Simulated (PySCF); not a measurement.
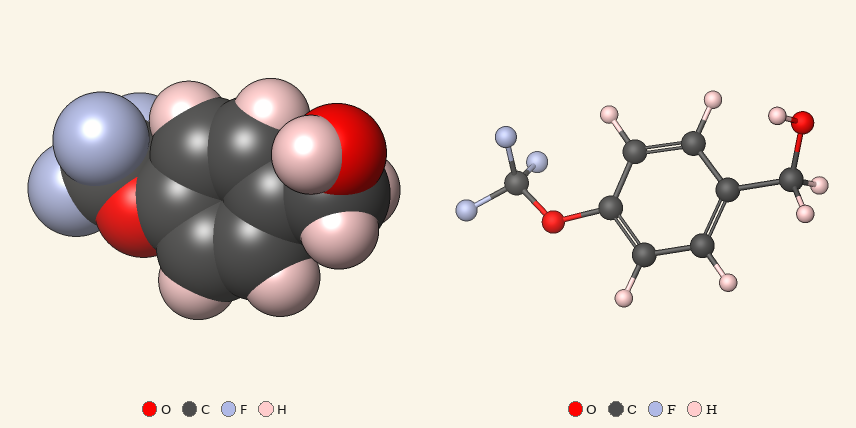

Two views of one molecule.

Identify the structure.

The molecule is C8H7F3O2. As SMILES it reads `OCc1ccc(OC(F)(F)F)cc1`. Independent rings (smallest set): 1 of 6 members, 1 of them aromatic. Among its groups: alcohol, ether, C–F bond. Coordination: 2 O bent; 2 C tetrahedral; 6 C trigonal planar.

More results for the same structure follow; atom numbers are the same in all pictures, views and colours differ. The computed structure is the end point of a PBE0-D3(BJ)/def2-SVP optimisation. No frequency run is at hand to confirm it as a minimum.

Geometry

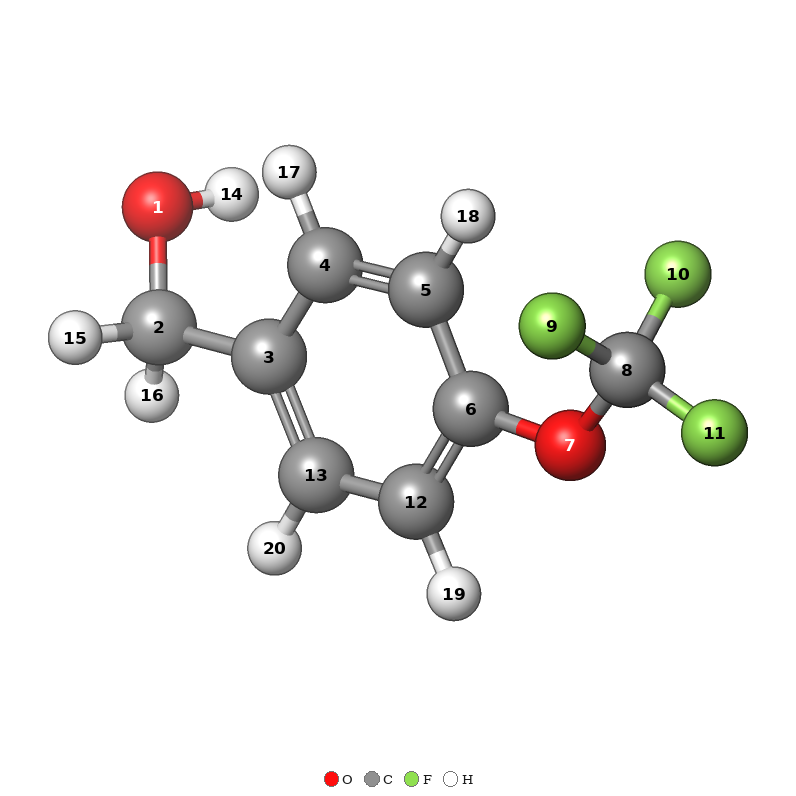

No frequency run is at hand to confirm it as a minimum.

Which atoms are bonded, and how long are the bonds? Leave out bonds to hydrogen.

```json
{"bond": "O1–C2", "length (Å)": "1.399", "order": "single"}
{"bond": "C2–C3", "length (Å)": "1.509", "order": "single"}
{"bond": "C3–C4", "length (Å)": "1.396", "order": "aromatic"}
{"bond": "C3–C13", "length (Å)": "1.398", "order": "aromatic"}
{"bond": "C4–C5", "length (Å)": "1.393", "order": "aromatic"}
{"bond": "C5–C6", "length (Å)": "1.394", "order": "aromatic"}
{"bond": "C6–O7", "length (Å)": "1.381", "order": "single"}
{"bond": "C6–C12", "length (Å)": "1.393", "order": "aromatic"}
{"bond": "O7–C8", "length (Å)": "1.343", "order": "single"}
{"bond": "C8–F9", "length (Å)": "1.332", "order": "single"}
{"bond": "C8–F10", "length (Å)": "1.335", "order": "single"}
{"bond": "C8–F11", "length (Å)": "1.318", "order": "single"}
{"bond": "C12–C13", "length (Å)": "1.390", "order": "aromatic"}
```

Dipole moment

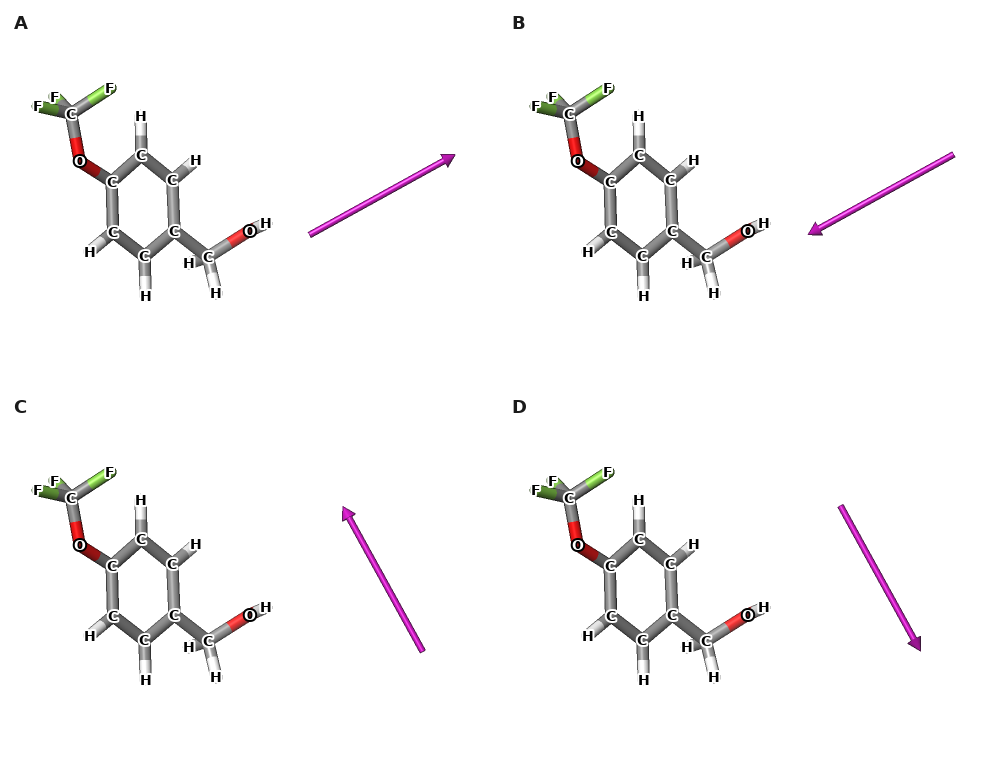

The same molecule four times, each with an arrow. No frequency run is at hand to confirm it as a minimum. Method: PBE0/pcSseg-1 in acetone (IEF-PCM) (PySCF 2.14.0).

Which arrow points along the dipole moment, from the negative to the positive end?

Answer. D. The dipole moment is 2.42 D.

Charges

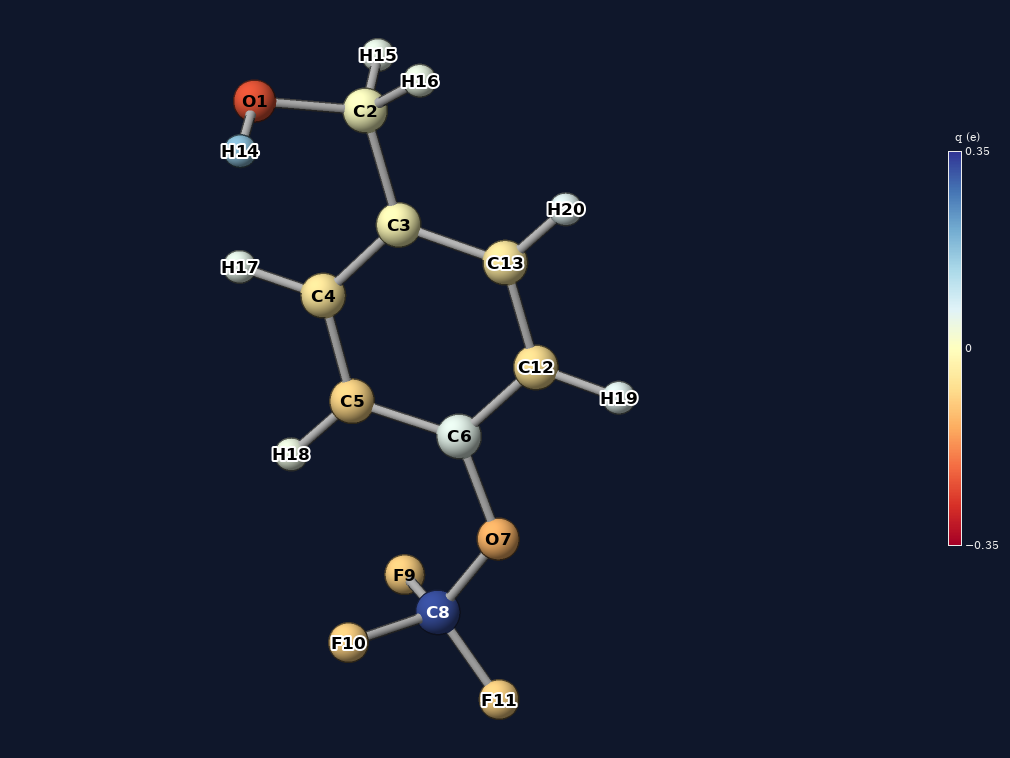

Atoms are coloured by their Hirshfeld charges. No frequency run is at hand to confirm it as a minimum. Method: PBE0/pcSseg-1 in acetone (IEF-PCM) (PySCF 2.14.0).

Which atom carries the highest charge (most positive or least negative)?

Answer. C8 (0.32 e).

And the lowest?

Answer. O1 (−0.23 e).

Give the Hirshfeld charges atom by atom.

| atom | value (e) |
| --- | --- |
| O1 | −0.23 |
| C2 | 0.00 |
| C3 | −0.01 |
| C4 | −0.05 |
| C5 | −0.08 |
| C6 | 0.06 |
| O7 | −0.13 |
| C8 | 0.32 |
| F9 | −0.09 |
| F10 | −0.09 |
| F11 | −0.09 |
| C12 | −0.07 |
| C13 | −0.05 |
| H14 | 0.18 |
| H15 | 0.05 |
| H16 | 0.05 |
| H17 | 0.05 |
| H18 | 0.04 |
| H19 | 0.06 |
| H20 | 0.06 |

Ring current

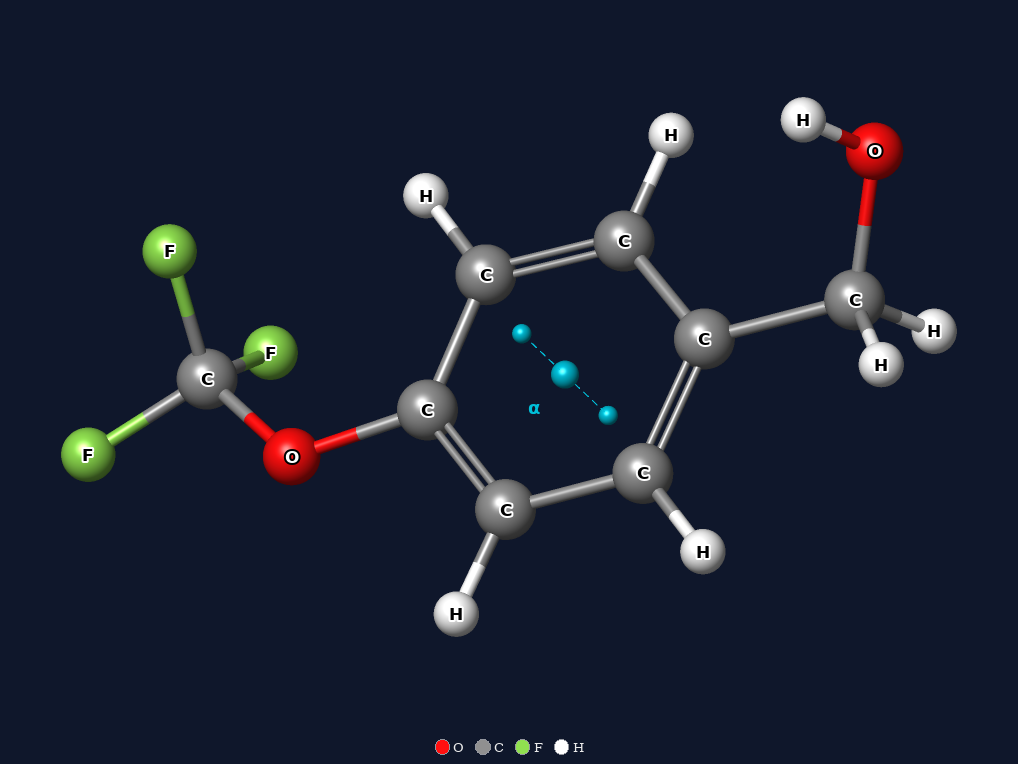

The small points mark where nucleus-independent chemical shifts (NICS) were computed: at the centre of each lettered ring and 1 Å above and below it. No frequency run is at hand to confirm it as a minimum. Method: GIAO PBE0/pcSseg-1 NMR shielding, non-relativistic, IEF-PCM acetone (PySCF 2.14.0).

Give NICS(0), NICS(1) and the out-of-plane component NICS(1)zz for each ring (means of the two sides).

| ring | members | NICS(0) | NICS(1) | NICS(1)zz |
| --- | --- | --- | --- | --- |
| α | C6 | −9.6 | −11.2 | −26.9 |

Values in ppm.

What do the values say about the ring currents?

Answer. Ring α: diatropic, as in an aromatic ring. NICS is one index among several.

Wall-clock times with 20 atoms in the input: PBE0/pcSseg-1 NMR shielding, 64 s; PBE0-D3(BJ)/def2-SVP geometry optimisation, 3.9 min. They ran on one thread of Intel Xeon Platinum 8488C. This isn't a like-for-like benchmark. The hosts were shared with other jobs, which can slow a run.
